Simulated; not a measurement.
# Bond angles in 46B₂O₃–32SiO₂–11MgO–11CaO (mol %) glass

A 46B₂O₃–32SiO₂–11MgO–11CaO (mol %) glass at 2.52 g/cm³. 137 atoms were held at 3000 K as a melt, then quenched to 300 K at 1000 K/ps, with Guillot and Sator's pair potential (2007) with the boron terms of Wang and co-workers (2018); the structure is a snapshot at 300 K.

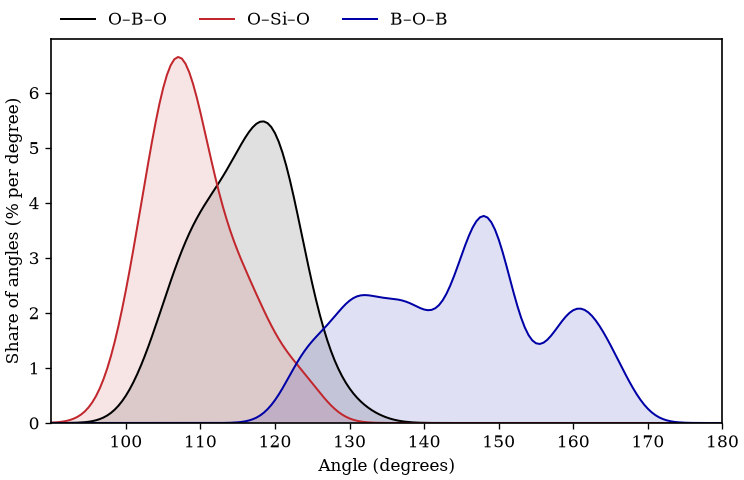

The O–B–O angles average 115.7° with a standard deviation of 6.4°; 26 of the 34 B atoms have three neighbours and 8 four, counted to 1.9 Å. The O–Si–O angles average 109.3° with a standard deviation of 5.9°; nearly all Si atoms have four neighbours. The B–O–B angles average 144.5° with a standard deviation of 12.0°. The curves are smoothed by 3°.

Values given without a source come from calculations.

Cost of the run (SCF, PBE, Ca4Mg4Si12B34O83, 137 atoms, k-mesh 1×1×1, cutoff 420 eV): 19 s of wall time on 4 threads of Arm Neoverse V2, shared host.
